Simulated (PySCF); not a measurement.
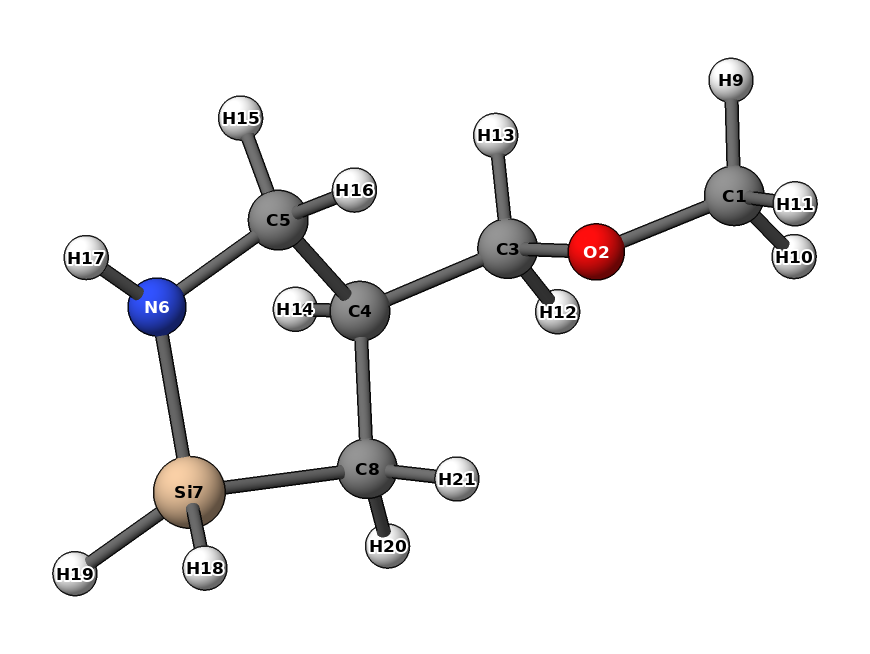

The questions are on isotropic NMR shieldings of the H atoms. The computed structure is the end point of a PBE0-D3(BJ)/def2-SVP optimisation. No frequency run is at hand to confirm it as a minimum. Method: GIAO PBE/pcSseg-1 NMR shielding, non-relativistic, gas phase (PySCF 2.14.0).

Which H atom is the most shielded (lowest chemical shift)?

H17 (31.51 ppm).

Which H atom is the least shielded (highest chemical shift)?

H18, H19 (26.06 ppm).

How wide is the range of H shifts?

5.45 ppm.

Give the isotropic NMR shieldings of the H atoms atom by atom.

| atom | σ (ppm) |
| --- | --- |
| H9 | 27.98 |
| H10 | 27.99 |
| H11 | 27.37 |
| H12 | 27.83 |
| H13 | 27.84 |
| H14 | 29.18 |
| H15 | 28.19 |
| H16 | 27.98 |
| H17 | 31.51 |
| H18 | 26.06 |
| H19 | 26.06 |
| H20 | 30.53 |
| H21 | 29.66 |

Cost: the PBE/pcSseg-1 NMR shielding run behind this (21 atoms in its input) took 2.2 min (wall time) on one thread of AMD EPYC, with a peak memory of 0.78 GiB. The host was shared, so the time is rough.
